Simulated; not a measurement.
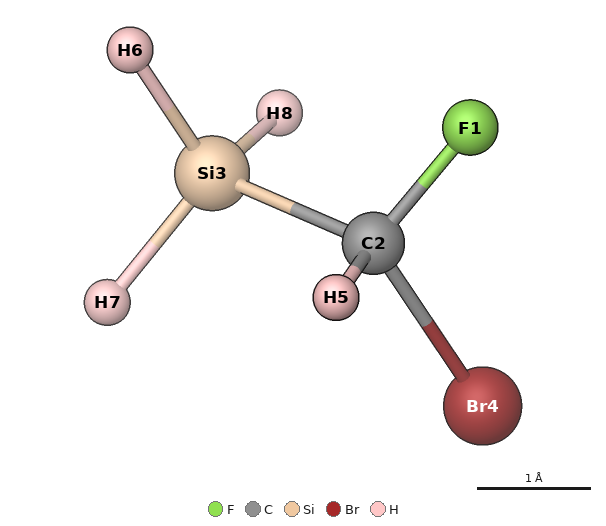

Orthographic view. Depth is shown by fading: the farther an atom, the more it takes the colour of the background. The geometry was computed by an optimisation with PBE-D4/def2-SVP. No frequency run is at hand to confirm it as a minimum.

Write a MOL file (V2000) with the atoms in numerical order, bonds sorted by atom number with the orders drawn, and coordinates in the frame of the picture: x right, y up, z towards the viewer, origin at the mean position.

```
CH4BrFSi
                    3D

  8  7  0  0  0  0  0  0  0  0999 V2000
    1.5200    0.7700    0.9200 F   0  0  0  0  0  0  0  0  0  0  0  0
    0.6600   -0.2600    0.6300 C   0  0  1  0  0  0  0  0  0  0  0  0
   -0.7700    0.3600   -0.5000 Si  0  0  0  0  0  4  0  0  0  0  0  0
    1.6300   -1.7000   -0.3300 Br  0  0  0  0  0  0  0  0  0  0  0  0
    0.3300   -0.7400    1.5700 H   0  0  0  0  0  0  0  0  0  0  0  0
   -1.5000    1.4600    0.2400 H   0  0  0  0  0  0  0  0  0  0  0  0
   -1.7000   -0.7800   -0.7700 H   0  0  0  0  0  0  0  0  0  0  0  0
   -0.1700    0.9000   -1.7600 H   0  0  0  0  0  0  0  0  0  0  0  0
  1  2  1  0
  2  3  1  0
  2  4  1  0
  2  5  1  0
  3  6  1  0
  3  7  1  0
  3  8  1  0
M  END
```

Time and hardware: the run behind this (8 atoms in its input) needed 6 s (wall time) on 4 threads of Arm Neoverse V1. The command was `dft run in.yaml --threads 4 --pin off --events-out ev --progress --plain --max-ram 10444MiB`. The host was shared with other jobs. The program was a development build.
